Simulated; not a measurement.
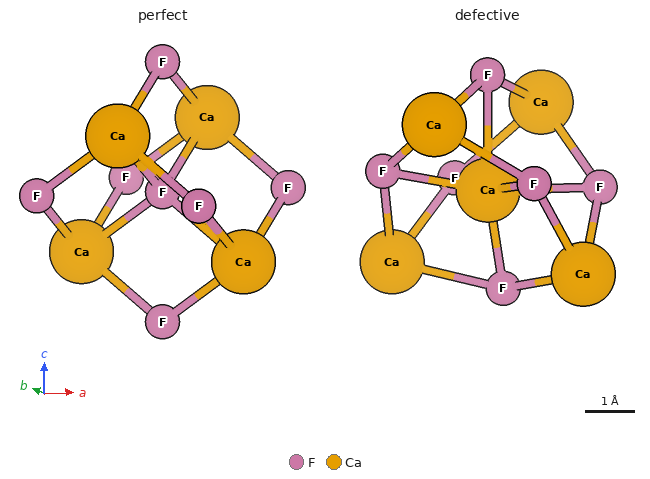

Left: perfect CaF₂. Right: the same region with one point defect, after relaxing the atoms in a supercell of 96 sites. A ball-and-stick model of the atoms within 3.8 Å of one point, seen slightly off an axis.

All numbers below come from DFT, PBEsol, PAW, plane waves. (plane-wave cutoff 420 eV; k-point mesh 1 × 1 × 1; mesh shifted by (0.25, 0.25, 0.25); no spin polarisation) Fermi-Dirac smearing of 0.01 eV. A uniform background neutralises the charged cell. The axes drawn are those of the host's conventional cell.

Which defect is it?

A fluorine atom is replaced by calcium.

The charge state of the cell is +1.

How does the lattice respond?

In the host the F atom has 4 Ca at 2.35 Å, 6 F at 2.71 Å; the Ca atom ends with 6 F at 2.21 to 2.41 Å. Of the host's atoms, a fluorine atom moves furthest from its site, by 0.93 Å.

Limits of the set-up: the cell is charged, on a uniform background, and energies carry no finite-size correction.

The PBEsol relaxation behind this (96 atoms in its input) took 24 s of wall time on one NVIDIA GB300 GPU, with 8 threads of Arm Neoverse V2. The machine was shared with other jobs. The program was a development build.
